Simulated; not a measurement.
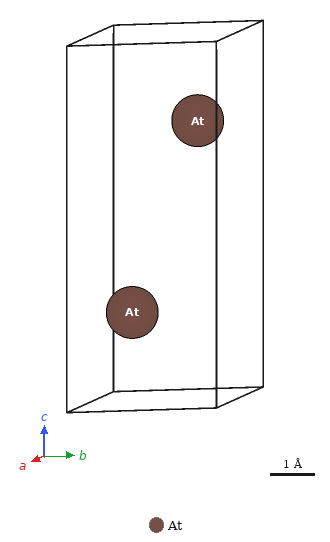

Figure 1. The input geometry (ball-and-stick view of the cell of the calculation, seen slightly off an axis). Near neighbours in the crystal (not all of them lie inside the picture): At has 6 At at 3.53 Å.

## Run report: At, geometry relaxation

The run: geometry relaxation of At (P6₃/mmc, 2 atoms in the cell). Method and program: DFT r2SCAN, scalar-relativistic, plane waves, PAW, no spin polarisation.

The structure was made by a generator; it need not be a known phase. It belongs to a series of runs on one base structure; here: volume 46.200 Å³/atom.

## Log
```
Warning: basis.ecutwfc = 600 eV is below the records' recommended 620 eV, and the density's cutoff is lower with it unless basis.ecutrho_ratio is high enough to keep the records' density cutoff: compare with a run at a higher cutoff
Engine: dft, aarch64-unknown-linux-gnu
Pseudopotentials: kind: paw
Pseudopotential: At, paw, valence charge 25, recommended cutoff 620 eV (normal), At.paw
Functional definition: r2SCAN
  parameter k0 = 0.174
  parameter k1 = 0.065
  parameter a1 = 4.9479
  exchange = r2scan_x(k0 = k0, k1 = k1, a1 = a1)
  correlation = r2scan_c
Crystal: 2 atoms, lattice volume = 92.401 Å³
Basis set: ecut = 600 eV, 3053 PW (Γ), exchange–correlation on 128×128×320 points (64 copies of the dense FFT grid, shifted against one another)
Bands: 30, of which v1, the nominal top of the filled ones, is band 25 counted from 1 (24 counted from 0)
Symmetry: 24 space group operations
Space group: P63/mmc (ITA 194), of the structure as read, at distance tolerance 4.5e-5 Å
k-points: 96 of 1176
Non-local potential: At, projectors of the file, l = 0: 3, l = 1: 3, l = 2: 3, l = 3: 2
PAW form: soft (Blöchl's): semilocal exchange-correlation on the pseudo side does not see the compensation charge
PAW frozen core: At, regenerated for the run's functional (the file was generated under x = pbe(κ = 0.804, μ = 0.2195149727645171), c = pbe(β = 0.06672455060314922))
PAW one-centre angular grid: At, 590 points (default); XC on 160 Gauss nodes
Initial density: superposition of atomic densities (chi_scale 0.1, normalization cell)
Initial wavefunctions: pseudopotential atomic-orbital guess
Functional: x = r2scan, c = r2scan; τ floored in thin density (d = 2e-4 eV/Å³)
iter 1 solved again at ethr=3.15e-4 eV; its pass at ethr=3.10e-3 eV (dr2=1.58e-1 eV) is discarded
SCF iter   1: F=—  HF=-35532.087388 eV  |F-HF|=—  |Δ(HF+E_count)|=         —  Δρ=1.14e-2  dr2=1.55e-1  dr2_τ=7.01e-3  ethr=3.15e-4  ⟨swp⟩=1.4  Hψ=15791  notcnv=0
preconditioner: auto → LDOS  [metal: Δε(μ)=0.014 eV  Ē_g=11.800 eV  σ=0.050 eV  W_gap=0.16  n_scr=24 (ndim 8)  ℏωp=14.5 eV  f_vac=0.223  D(μ)=2.37/eV (n_scr^D=10)  β→1.0]
SCF iter   2: F=—  HF=-35532.034250 eV  |F-HF|=—  |Δ(HF+E_count)|=   5.31e-2  Δρ=3.54e-3  dr2=7.07e-3  dr2_τ=2.54e-3  ethr=3.11e-4  ⟨swp⟩=4.0  Hψ=5701  notcnv=0
SCF iter   3: F=—  HF=-35532.037500 eV  |F-HF|=—  |Δ(HF+E_count)|=   3.25e-3  Δρ=1.09e-3  dr2=8.06e-4  dr2_τ=1.05e-4  ethr=1.41e-5  ⟨swp⟩=2.9  Hψ=6349  notcnv=0  defer=15
SCF iter   4: F=—  HF=-35532.037537 eV  |F-HF|=—  |Δ(HF+E_count)|=   3.62e-5  Δρ=3.74e-4  dr2=6.28e-5  dr2_τ=1.11e-5  ethr=1.61e-6  ⟨swp⟩=2.0  Hψ=4674  notcnv=0  defer=15
SCF iter   5: F=—  HF=-35532.037555 eV  |F-HF|=—  |Δ(HF+E_count)|=   1.81e-5  Δρ=8.75e-5  dr2=5.94e-6  dr2_τ=7.97e-7  ethr=1.26e-7  ⟨swp⟩=2.0  Hψ=5139  notcnv=0  defer=15
SCF iter   6: F=—  HF=-35532.037555 eV  |F-HF|=—  |Δ(HF+E_count)|=   7.10e-7  Δρ=1.31e-5  dr2=1.52e-7  dr2_τ=1.05e-8  ethr=1.19e-8  ⟨swp⟩=2.0  Hψ=4476  notcnv=0  defer=15
SCF iter   7: F=-35532.037556 eV  HF=-35532.037556 eV  |F-HF|=2.98e-9  |Δ(HF+E_count)|=   1.45e-7  Δρ=1.91e-6  dr2=1.90e-9  dr2_τ=4.97e-10  ethr=2.00e-10  ⟨swp⟩=7.8  Hψ=12613  notcnv=0
SCF 1 converged in 7 iterations: F = -35532.037556 eV  dr2 = 1.90e-9
  greatest PAW one-centre occupation: 1.000 electrons in one spin orbital (limit 2), on the At atom at site 1 (counted from 0), in its partial waves of l = 0
relax step   1: F+E_penalty+E_count = -35532.03755559 eV  Δ(F+E_penalty+E_count) = +0.000e0 eV  max|allowed force component| = 1.041e-17 eV/Å  Δτ_max = 0.0000 Å  P = -0.311 GPa  Ω = 92.401 Å³  fix = [volume]  reactions: volume -0.311 GPa  (7 SCF iters, dr2 threshold 1.00e-7 eV, accepted)
Initial density: handed on by an earlier stage of this run
Initial wavefunctions: those handed on with the density
iter 1 solved again at ethr=6.55e-7 eV; its pass at ethr=3.10e-3 eV (dr2=3.28e-4 eV) is discarded
SCF iter   1: F=—  HF=-35532.036996 eV  |F-HF|=—  |Δ(HF+E_count)|=         —  Δρ=7.55e-5  dr2=9.14e-6  dr2_τ=3.33e-3  ethr=6.55e-7  ⟨swp⟩=3.0  Hψ=15643  notcnv=0
preconditioner: auto → LDOS  [metal: Δε(μ)=0.007 eV  Ē_g=11.888 eV  σ=0.050 eV  W_gap=0.08  n_scr=24 (ndim 8)  ℏωp=14.5 eV  f_vac=0.221  D(μ)=2.51/eV (n_scr^D=24)  β→1.0]
SCF iter   2: F=—  HF=-35532.037916 eV  |F-HF|=—  |Δ(HF+E_count)|=   9.19e-4  Δρ=5.53e-5  dr2=1.52e-6  dr2_τ=2.92e-7  ethr=1.83e-8  ⟨swp⟩=3.0  Hψ=5799  notcnv=0
SCF iter   3: F=—  HF=-35532.037917 eV  |F-HF|=—  |Δ(HF+E_count)|=   1.24e-6  Δρ=1.66e-5  dr2=1.25e-7  dr2_τ=2.22e-8  ethr=3.04e-9  ⟨swp⟩=3.0  Hψ=5231  notcnv=0
SCF iter   4: F=-35532.037917 eV  HF=-35532.037917 eV  |F-HF|=9.26e-9  |Δ(HF+E_count)|=   1.78e-8  Δρ=5.41e-6  dr2=1.27e-8  dr2_τ=4.15e-9  ethr=1.87e-10  ⟨swp⟩=7.3  Hψ=12832  notcnv=0
SCF 2 converged in 4 iterations: F = -35532.037917 eV  dr2 = 1.27e-8
relax step   2: F+E_penalty+E_count = -35532.03791684 eV  Δ(F+E_penalty+E_count) = -3.613e-4 eV  max|allowed force component| = 4.048e-18 eV/Å  Δτ_max = 0.0000 Å  P = -0.221 GPa  Ω = 92.401 Å³  energy of the carried Pulay correction = +2.482e-6 eV  fix = [volume]  reactions: volume -0.221 GPa  (4 SCF iters, dr2 threshold 9.33e-8 eV, accepted)
Initial wavefunctions: pseudopotential atomic-orbital guess (no wavefunctions were taken with the density)
iter 1 solved again at ethr=5.41e-8 eV; its pass at ethr=3.10e-3 eV (dr2=2.71e-5 eV) is discarded
SCF iter   1: F=—  HF=-35532.037916 eV  |F-HF|=—  |Δ(HF+E_count)|=         —  Δρ=7.48e-6  dr2=1.46e-8  dr2_τ=2.70e-8  ethr=5.41e-8  ⟨swp⟩=5.3  Hψ=22872  notcnv=0
preconditioner: auto → LDOS  [metal: Δε(μ)=0.007 eV  Ē_g=11.887 eV  σ=0.050 eV  W_gap=0.08  n_scr=24 (ndim 8)  ℏωp=14.5 eV  f_vac=0.221  D(μ)=2.51/eV (n_scr^D=24)  β→1.0]
SCF iter   2: F=—  HF=-35532.037913 eV  |F-HF|=—  |Δ(HF+E_count)|=   3.04e-6  Δρ=1.67e-6  dr2=2.20e-9  dr2_τ=2.45e-10  ethr=2.92e-11  ⟨swp⟩=2.9  Hψ=5686  notcnv=0
SCF iter   3: F=—  HF=-35532.037913 eV  |F-HF|=—  |Δ(HF+E_count)|=  3.49e-10  Δρ=7.95e-7  dr2=2.88e-10  dr2_τ=5.09e-11  ethr=4.40e-12  ⟨swp⟩=2.1  Hψ=5028  notcnv=0
SCF iter   4: F=-35532.037913 eV  HF=-35532.037913 eV  |F-HF|=4.37e-11  |Δ(HF+E_count)|=  5.09e-11  Δρ=2.59e-7  dr2=2.91e-11  dr2_τ=8.62e-12  ethr=1.00e-12  ⟨swp⟩=7.4  Hψ=13300  notcnv=0
SCF 3 converged in 4 iterations: F = -35532.037913 eV  dr2 = 2.91e-11
relax step   3: F+E_penalty+E_count = -35532.03791258 eV  Δ(F+E_penalty+E_count) = +4.266e-6 eV  max|allowed force component| = 6.650e-18 eV/Å  Δτ_max = 0.0000 Å  P = -0.220 GPa  Ω = 92.401 Å³  fix = [volume]  reactions: volume -0.220 GPa  stress off target by 7.27e-2 GPa on what of the cell is left free  SCF on the basis re-selected at this cell (its energy is not comparable with the rows above)  (4 SCF iters)
```

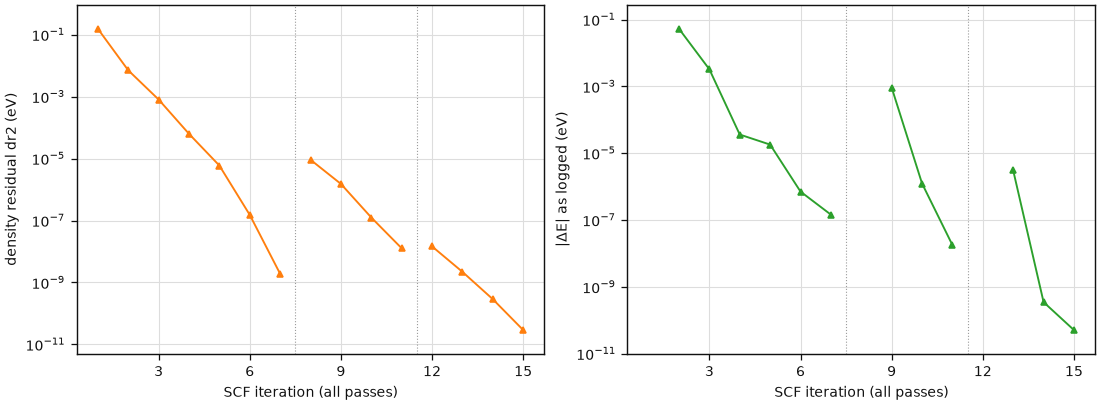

Figure 2. Convergence of the self-consistent field: density residual dr2 and size of the energy change against the SCF iteration. The dotted lines part the SCF passes of the relaxation: geometry steps, rejected trials and re-solves on a re-selected basis. The passes take 7, 4 and 4 iterations.

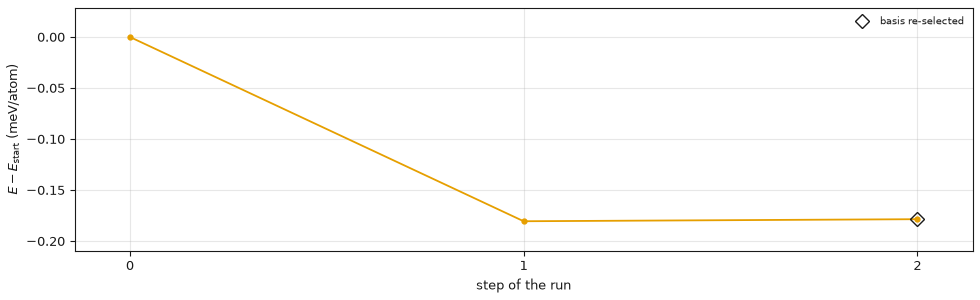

Figure 3. Progress of the relaxation, step by step (the first geometry is step 0 here and step 1 in the log). No atom moves by more than 0.005 Å relative to the cell. Among the contacts that change: At1–At1 3.533 → 3.527 Å. The space group stays P6_3/mmc (No. 194). After 1 geometry step the energy has fallen by 0.2 meV per atom. All forces vanish by symmetry, so only the cell relaxes. The pressure goes from −0.31 to −0.22 GPa. A last SCF at the same geometry on a re-selected plane-wave basis shifts the energy by +0.0 meV per atom. (Atoms are counted from 1 in the order of the input.)

```
basis re-selected at this cell: Δ(F+E_penalty+E_count) = +4.266e-6 eV, ΔP = +0.000 GPa vs the last step (what re-selecting the basis moved, of the pressure what is left beyond the Pulay correction that the steps carried, after the strain that the cell walked since its last selection, with what the two solves' SCF thresholds leave and, on support functions, any second-order correction that the steps lacked; it is no measure of the basis error at this ecutwfc). This SCF's stress stands 7.27e-2 GPa from its target on what of the cell is left free (relax.cell.stress_tol is 1.00e-1 GPa) and its largest allowed force component is 6.65e-18 eV/Å (relax.f_tol is 1.00e-2 eV/Å): within both
SCF converged after 4 iterations
Free energy (F): -35532.037913 eV
Harris-Foulkes:  -35532.037913 eV  (|F-HF|=4.37e-11)
Internal energy: -35532.034773 eV  (E = F + TS)
E sigma→0 (E₀):  -35532.036343 eV
Entropy (-TS):   -0.003139 eV (-1.570 meV/atom)
Fermi energy:    7.046814 eV
--- Per-component energies (eV) ---
  E_band       = -2546.267330
  E_kinetic    = 1744.875704
  E_local      = -16848.185052  (includes V_loc(G=0)·N_el)
  E_nonlocal   = 4018.521574
  E_hartree    = 5526.812822
  E_xc         = -486.914170
  E_vxc        = -665.706253  (∫ρ·V_xc dr)
  E_paw        = -22484.869413  (= ΣΔE_a)
  E_vpaw       = -1901.118508  (= ΣTr[D̂ρ^β])
  E_aug_tail   = -0.000108  (compensation charges beyond the density's cutoff)
  E_vtau       = 51.719939  (kinetic-family band-sum trace: ∫τ·v_τ [+ j·A + Jᵃ·Aᵃ] dr)
  E_ewald      = -7002.234929
  E_core_change = -0.041202  (= ΣΔE_core)
  E_smearing   = -0.003139  (= −TS)
  E_closure    = 0.000000  (closes the sum)
  Σ components = -35532.037913   (vs F -35532.037913, Δ=0.00e0)
--- Forces (eV/Å), atoms counted from 1 ---
  atom   1  At     0.00000000    -0.00000000     0.00000000
  atom   2  At    -0.00000000     0.00000000    -0.00000000
  max |Σ_I F_I| component: 2.31e-18 eV/Å
--- Stress (GPa, compression-positive) ---
       -0.256851      -0.000000       0.000000
       -0.000000      -0.256851       0.000000
        0.000000       0.000000      -0.147746
  P = ⅓ Tr σ = -0.2205 GPa (-2.205 kbar)
--- Band table (eV; the first three rows and the last of 96) ---
  k-point 0: bands = ["-177.4908", "-177.4908", "-107.2161", "-107.2161", "-107.2161", "-107.2161", "-107.0010", "-107.0010", "-28.5393", "-28.5393", "-28.5393", "-28.5393", "-28.3237", "-28.3237", "-28.3235", "-28.3235", "-28.2874", "-28.2866", "-8.8873", "-8.7717", "3.3303", "5.0867", "8.8520", "8.8520", "8.9264", "8.9264", "11.2343", "15.0775", "15.5433", "17.5387"]
  k-point 1: bands = ["-177.4908", "-177.4908", "-107.2161", "-107.2161", "-107.2161", "-107.2161", "-107.0010", "-107.0010", "-28.5393", "-28.5393", "-28.5393", "-28.5393", "-28.3237", "-28.3237", "-28.3235", "-28.3235", "-28.2874", "-28.2867", "-8.8797", "-8.7797", "3.4194", "4.9214", "8.8570", "8.8570", "8.9213", "8.9213", "11.5534", "15.0506", "15.5272", "16.7703"]
  k-point 2: bands = ["-177.4908", "-177.4908", "-107.2161", "-107.2161", "-107.2161", "-107.2161", "-107.0010", "-107.0010", "-28.5393", "-28.5393", "-28.5393", "-28.5393", "-28.3236", "-28.3236", "-28.3235", "-28.3235", "-28.2872", "-28.2868", "-8.8590", "-8.8012", "3.6765", "4.5238", "8.8704", "8.8704", "8.9076", "8.9076", "12.4061", "14.7218", "15.4890", "15.6995"]
  k-point 95: bands = ["-177.4908", "-177.4908", "-107.2164", "-107.2164", "-107.2164", "-107.2164", "-107.0009", "-107.0009", "-28.5190", "-28.5190", "-28.5100", "-28.5100", "-28.3361", "-28.3361", "-28.3337", "-28.3337", "-28.2589", "-28.2589", "-7.2564", "-7.2564", "3.1958", "3.1958", "3.9755", "3.9755", "6.2285", "6.2285", "13.5536", "13.5536", "14.3625", "14.3625"]
--- Relaxed structure (2 steps of the walk, 2 accepted, 1 SCFs on fresh bases) ---
  F+E_penalty+E_count = -35532.03791258 eV   max|allowed force component| = 6.650e-18 eV/Å   (the final SCF, on the basis selected at the relaxed cell)
  cell:  # Å, volume = 92.4006 Å³
    - [3.5272614321872395, 7.874488527296283e-11, 0.0]
    - [-1.763630716161815, 3.054698006023859, 0.0]
    - [0.0, 0.0, 8.575685751463123]
  atoms:
    - { symbol: At, position: [0.3333333333333332, 0.6666666666666665, 0.7499999999999999] }
    - { symbol: At, position: [0.6666666666666665, 0.33333333333333326, 0.25] }
```

## Trajectory as extended XYZ (Å, eV, eV/Å), 3 frames, from step=1 to step=3
```
2
Lattice="3.5328 0.0000 0.0000 -1.7664 3.0595 0.0000 0.0000 0.0000 8.5491" Properties=species:S:1:pos:R:3:forces:R:3 step=1 energy=-35532.03756 pressure_GPa=-0.31
At    0.0000    2.0396    6.4118    0.0000   0.0000   0.0000
At    1.7664    1.0198    2.1373    0.0000   0.0000   0.0000
2
Lattice="3.5273 0.0000 0.0000 -1.7636 3.0547 0.0000 0.0000 0.0000 8.5757" Properties=species:S:1:pos:R:3:forces:R:3 step=2 energy=-35532.03792 pressure_GPa=-0.22
At    0.0000    2.0365    6.4318    0.0000   0.0000   0.0000
At    1.7636    1.0182    2.1439    0.0000   0.0000   0.0000
2
Lattice="3.5273 0.0000 0.0000 -1.7636 3.0547 0.0000 0.0000 0.0000 8.5757" Properties=species:S:1:pos:R:3:forces:R:3 step=3 energy=-35532.03791 pressure_GPa=-0.22
At    0.0000    2.0365    6.4318    0.0000   0.0000   0.0000
At    1.7636    1.0182    2.1439    0.0000   0.0000   0.0000
```

This output came from the following input.

## Input
```yaml
crystal:
  lattice:
    - [3.5327510139, 1.0e-10, 0.0]
    - [-1.766375507, 3.0594521232, 0.0]
    - [0.0, 0.0, 8.5490547488]
  atoms:
    - { symbol: At, position: [0.3333333333, 0.6666666667, 0.75] }
    - { symbol: At, position: [0.6666666667, 0.3333333333, 0.25] }
basis:
  ecutwfc: 600
  ecutrho_ratio: 5
kpoints:
  mp_grid: { grid: [14, 14, 6] }
hamiltonian:
  xc: r2scan
scf:
  occupations: { method: gaussian, width: 0.05 }
output:
  forces: true
  stress: true
  eigenvalues: true
relax:
  f_tol: 0.01
  max_steps: 40
  cell: { stress_tol: 0.1, fix: [volume] }
```

Launched with:
```bash
dft run input.yaml --threads 2 --pin off --max-ram 3072MiB --backend cpu --events-out ev --progress --plain --runs-dir out
```

## Summary

- outcome: converged
- space group (tolerance 0.01 Å): P6₃/mmc (194)
- electrons treated: 50
- free energy: −35532.0379 eV
- Fermi energy: 7.047 eV
- gap on the k-point mesh: none (metallic)
- pressure: −0.22 GPa
- final volume: 92.40 Å³
- largest force (length of the vector) at the end: under 0.001 eV/Å
- final cell: a = 3.527 Å, b = 3.527 Å, c = 8.576 Å, α = 90.00°, β = 90.00°, γ = 120.00°
- hardware: 2 threads of Arm Neoverse N1, 90 GiB of memory available, shared host
- wall time: 2 min (CPU time 3.9 min)
- peak memory: 0.92 GiB

## Notes

The program warns: the cutoff is below the recommended one. Spin–orbit coupling is left out, which matters for At.
